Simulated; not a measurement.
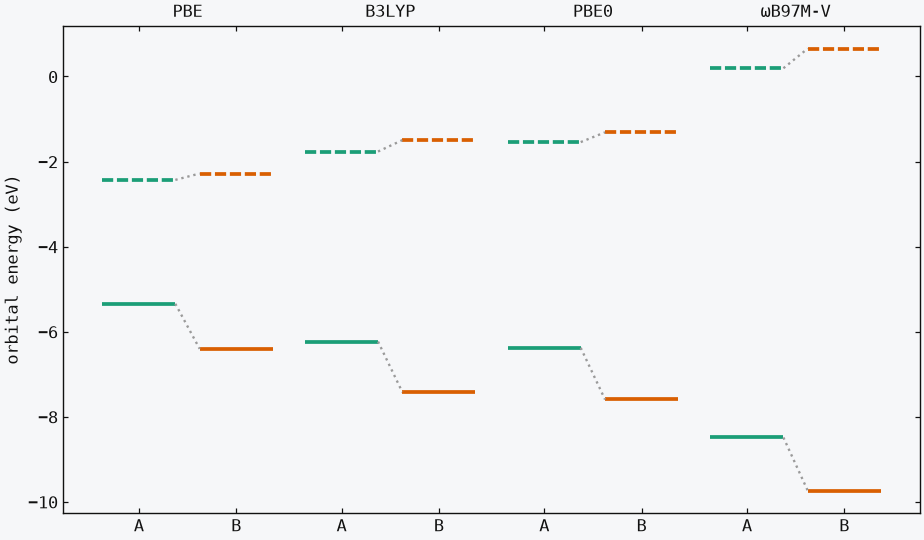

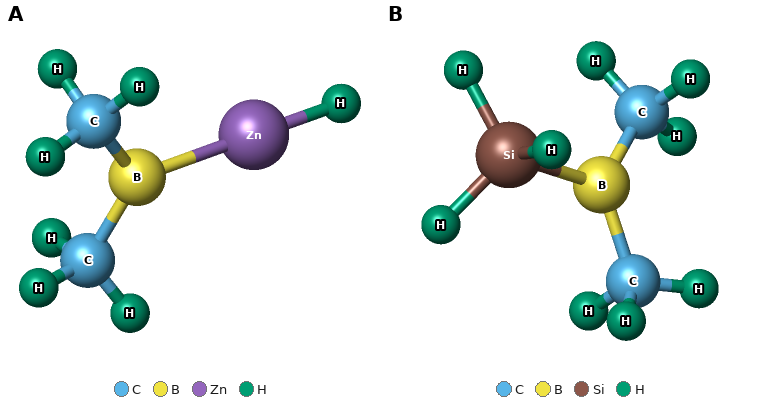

One change: A, C₂H₇BZn (SMILES C[B](C)[ZnH]), becomes B, C₂H₉BSi (SMILES CB(C)[SiH3]). ZnH on B is replaced by SiH₃. HOMO (solid) and LUMO (dashed) computed in def2-TZVPP at PBE0-D4/def2-TZVP geometries, both minima by their frequencies, gas phase. Empty levels above zero depend strongly on the basis.

Question: What does the change do to HOMO and LUMO?

Answer: PBE: the HOMO falls by 1.06 eV, the LUMO rises by 0.15 eV, and the separation goes from 2.91 to 4.12 eV. B3LYP: the HOMO falls by 1.19 eV, the LUMO rises by 0.27 eV, and the separation goes from 4.47 to 5.93 eV. PBE0: the HOMO falls by 1.22 eV, the LUMO rises by 0.23 eV, and the separation goes from 4.84 to 6.28 eV. ωB97M-V: the HOMO falls by 1.25 eV, the LUMO rises by 0.46 eV, and the separation goes from 8.68 to 10.39 eV.

Question: Do the functionals agree on the effect?

Answer: They agree on the direction for both levels; the HOMO shift lies between −1.25 and −1.06 eV and the LUMO shift between 0.15 and 0.46 eV, while the separations themselves differ by up to 6.3 eV between functionals.
